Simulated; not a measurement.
A series of calculations on TaH2OBrCl4

### Relaxation

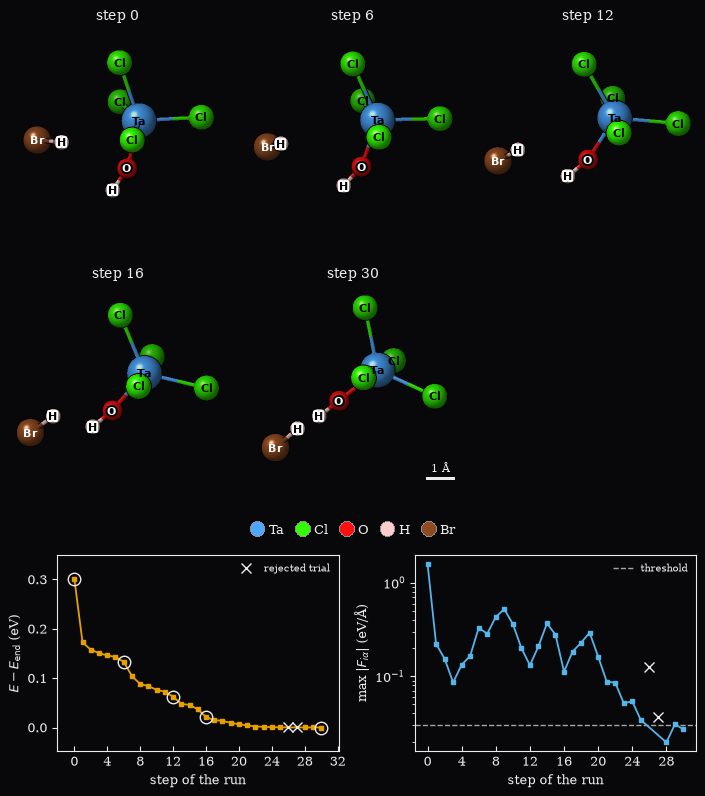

Frames of a relaxation of TaH2OBrCl4, marked on the history of the run. The picture is a ball-and-stick view, seen at a tilt.

The run was meant to prepare an end point of a later path (reaction) calculation, from a guessed geometry; whether the relaxed structure still is that end point isn't judged here.

Method: RHF/def2-SVP. Settings: no spin polarisation; force threshold 0.03 eV/Å; at most 50 steps.

Q: Describe the path.

A: Over 28 accepted moves (30 points after the start) the energy falls by 0.302 eV. Largest force component: 1.6 eV/Å at the start, 0.027 eV/Å at the end. The line search rejected the trial steps at points 26, 27 of the run, counted from 0. The atom that moves furthest after the best rigid fit is the Br atom (1.91 Å). Largest moves by element: Br 1.91 Å, H 1.57 Å, Cl 1.43 Å, O 1.26 Å, Ta 0.38 Å. Among the contacts that change: Br–H 1.491 → 1.411 Å, Cl–Ta 2.449 → 2.391 Å, Cl–Ta 2.273 → 2.318 Å, Cl–Ta 2.342 → 2.318 Å. Bond angles that change, for instance: Cl–Ta–O 148.5° → 118.1°, Cl–Ta–Cl 157.3° → 177.2°, Cl–Ta–Cl 106.2° → 123.8°. From step 0 to 6: an H atom moves most (0.60 Å), energy −0.169 eV. From step 6 to 12: H and Cl atoms move most (0.57 Å), energy −0.071 eV. From step 12 to 16: the Br atom moves most (0.56 Å), energy −0.041 eV. From step 16 to 30: the Br atom moves most (0.61 Å), energy −0.021 eV.

| step | E − E(0), eV | largest force component, eV/Å | note |
| --- | --- | --- | --- |
| 0 | 0.0000 | 1.6014 |  |
| 1 | -0.1294 | 0.2224 |  |
| 2 | -0.1441 | 0.1542 |  |
| 3 | -0.1511 | 0.0860 |  |
| 4 | -0.1557 | 0.1326 |  |
| 5 | -0.1587 | 0.1651 |  |
| 6 | -0.1687 | 0.3309 |  |
| 7 | -0.1977 | 0.2848 |  |
| 8 | -0.2136 | 0.4318 |  |
| 9 | -0.2180 | 0.5223 |  |
| 10 | -0.2253 | 0.3623 |  |
| 11 | -0.2295 | 0.2003 |  |
| 12 | -0.2392 | 0.1313 |  |
| 13 | -0.2540 | 0.2088 |  |
| 14 | -0.2561 | 0.3683 |  |
| 15 | -0.2649 | 0.2783 |  |
| 16 | -0.2806 | 0.1120 |  |
| 17 | -0.2867 | 0.1833 |  |
| 18 | -0.2884 | 0.2289 |  |
| 19 | -0.2924 | 0.2926 |  |
| 21 | -0.2975 | 0.0878 |  |
| 22 | -0.2999 | 0.0854 |  |
| 23 | -0.3004 | 0.0516 |  |
| 24 | -0.3012 | 0.0538 |  |
| 25 | -0.3015 | 0.0341 |  |
| 26 | -0.2999 | 0.1245 | rejected |
| 27 | -0.3014 | 0.0365 | rejected |
| 28 | -0.3017 | 0.0196 |  |
| 29 | -0.3018 | 0.0307 |  |
| 30 | -0.3018 | 0.0270 |  |

Limits of the set-up: the start holds two separate molecules, 2.6 Å apart at their closest, whose relative position is a soft coordinate and is computed without a dispersion correction; Hartree-Fock leaves out electron correlation.

### Relaxation

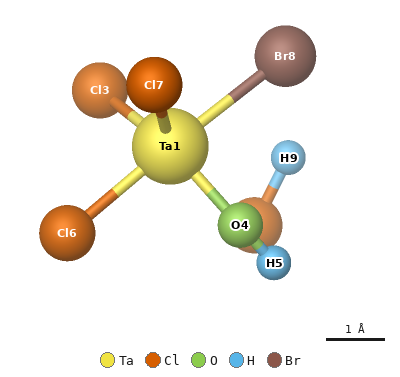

This is the input geometry for a relaxation of TaH2OBrCl4. The picture is a ball-and-stick view, seen from a free direction.

The run was meant to prepare an end point of a later path (reaction) calculation, from a guessed geometry; whether the relaxed structure still is that end point isn't judged here.

These are results of an electronic-structure code, RHF/def2-SVP, not measurements.

The input:
```yaml
crystal:
  periodic: [false, false, false]
  atoms:
    - { symbol: Ta, position_ang: [-0.597846, -0.495254, 0.27009] }
    - { symbol: Cl, position_ang: [2.963148, 0.315312, -0.142528] }
    - { symbol: Cl, position_ang: [0.091629, 0.336938, 2.330259] }
    - { symbol: O, position_ang: [0.091743, -0.571225, -1.423243] }
    - { symbol: H, position_ang: [0.803939, -0.459015, -2.037459] }
    - { symbol: Cl, position_ang: [-1.535479, 1.608305, -0.172002] }
    - { symbol: Cl, position_ang: [-2.590683, -1.605889, 0.356445] }
    - { symbol: Br, position_ang: [0.82138, -2.637043, 0.848833] }
    - { symbol: H, position_ang: [2.90367, -0.897329, 0.387605] }
basis:
  gaussian: { orbitals: def2-SVP }
hamiltonian:
  xc: hf
relax:
  f_tol: 0.03
  max_steps: 50
```

Command:
```bash
dft run input.yaml --threads 4 --pin off --max-ram 5120MiB --backend cpu --events-out ev --progress --plain --runs-dir out
```

Q: Predict the outcome.

A: The energy falls by 0.216 eV in 25 geometry steps. Largest force component: 1.3 eV/Å at the start, 0.018 eV/Å at the end. The atom that moves furthest after the best rigid fit is Cl2 (1.70 Å). By element the largest moves are Cl 1.70 Å, H 1.20 Å, O 1.09 Å, Br 0.75 Å, Ta 0.37 Å. Near-neighbour distances that change, for instance: Ta1–Br8 2.634 → 2.572 Å, Cl2–H9 1.325 → 1.277 Å, Ta1–Cl7 2.283 → 2.315 Å, Ta1–Cl3 2.326 → 2.315 Å. Among the angles between lasting bonds that change: Cl3–Ta1–O4 136.3° → 118.1°, Cl3–Ta1–Cl7 113.5° → 123.6°, O4–Ta1–Cl7 110.1° → 118.2°.

The structure at the end:

```xyz
9

Ta   -0.8478   -0.3178    0.4782
Cl    3.5466   -0.7181   -1.3584
Cl   -0.8330    0.6660    2.5743
O     0.4183    0.2047   -0.7235
H     1.2839    0.1381   -1.1160
Cl   -2.3948    1.2837   -0.2630
Cl   -2.3040   -2.0104   -0.1332
Br    0.7680   -2.1084    1.3719
H     3.3142   -1.5429   -0.4121
```

After the run, drawn alike:

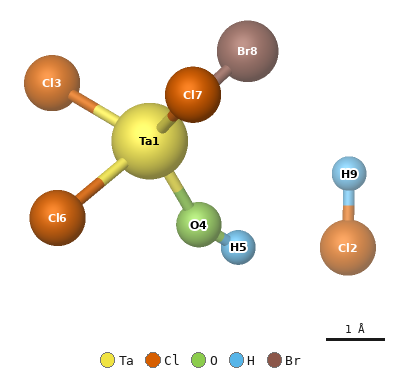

Limits of the set-up: the start holds two separate molecules, 2.8 Å apart at their closest, whose relative position is a soft coordinate and is computed without a dispersion correction; Hartree-Fock leaves out electron correlation.

### Path

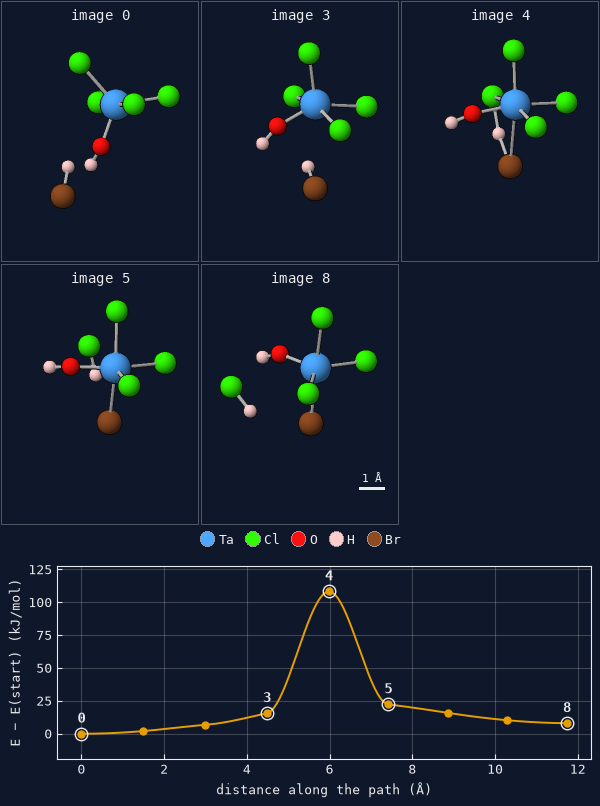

A search for the minimum-energy path of TaH2OBrCl4, made up at the start of TaHOCl₄ and HBr by the nudged elastic band. Images are numbered from 0 (start) to 8 (end). A ball-and-stick model, seen from a free direction.

All numbers below come from an electronic-structure code, RHF/def2-SVP. Settings: 7 movable images; climbing image; force threshold 0.05 eV/Å; iteration limit 60; starting path through a guess of the saddle point.

Describe the mechanism and the energy profile.

Answer. Breaking: Br–H (1.41 → 3.16 Å), Cl–Ta (2.39 → 4.78 Å). Forming: Cl–H (3.03 → 1.28 Å), Br–Ta (4.94 → 2.57 Å). Forward barrier 108.3 kJ/mol, backward barrier 100.3 kJ/mol, with image 4 at the top; the reaction energy is +8.0 kJ/mol. The band converged in 37 iterations. The largest component of the band force went from 130 to 0.027 eV/Å. The climbing image converged on the top of the path. Its vibrational analysis gives one imaginary mode (1186i cm⁻¹), as a transition state must have.

Limits of the set-up: the start holds two separate molecules, 2.7 Å apart at their closest, whose relative position is a soft coordinate and is computed without a dispersion correction; Hartree-Fock leaves out electron correlation.

The run took 9.2 min on 4 threads of Intel(R) Xeon(R) 6975P-C (Granite Rapids) (shared host), peak memory 0.63 GiB.
